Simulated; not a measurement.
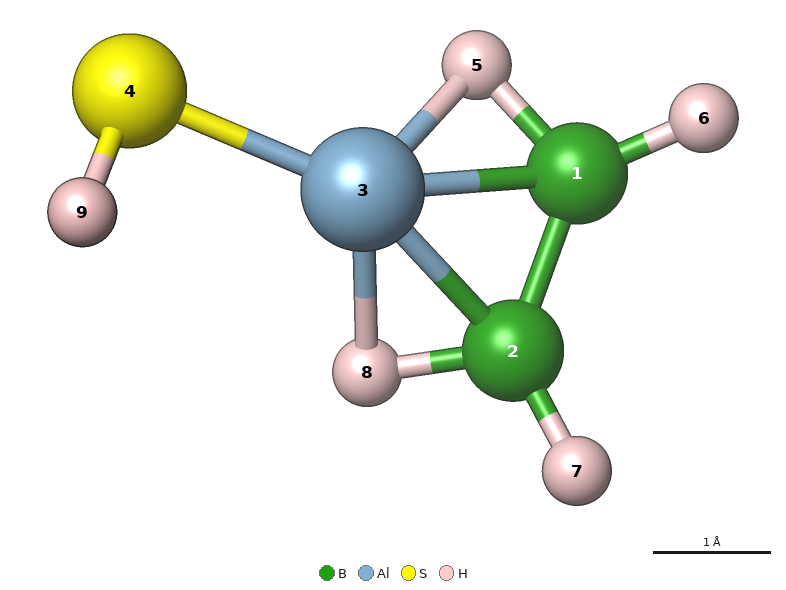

The view is orthographic, and the bar gives the scale. The geometry was computed by an optimisation with PBE0-D4/def2-TZVP. No frequency run is at hand to confirm it as a minimum.

Write Cartesian coordinates in Å in the frame of the picture: x to the right, y up, z towards the viewer, origin at the mean of the atomic positions.

```xyz
9
AlB2H5S
B    1.34   0.46  -0.45
B    0.79  -1.06  -0.34
Al  -0.50   0.32   0.43
S   -2.49   1.16   0.63
H    0.48   1.39  -0.67
H    2.42   0.93  -0.34
H    1.33  -2.09  -0.11
H   -0.46  -1.24  -0.53
H   -2.90   0.13   1.38
```

The PBE0-D4/def2-TZVP run behind this (9 atoms in its input) took 38 s on 2 threads of Arm Neoverse V1. The host was shared with other jobs. The program was a development build.
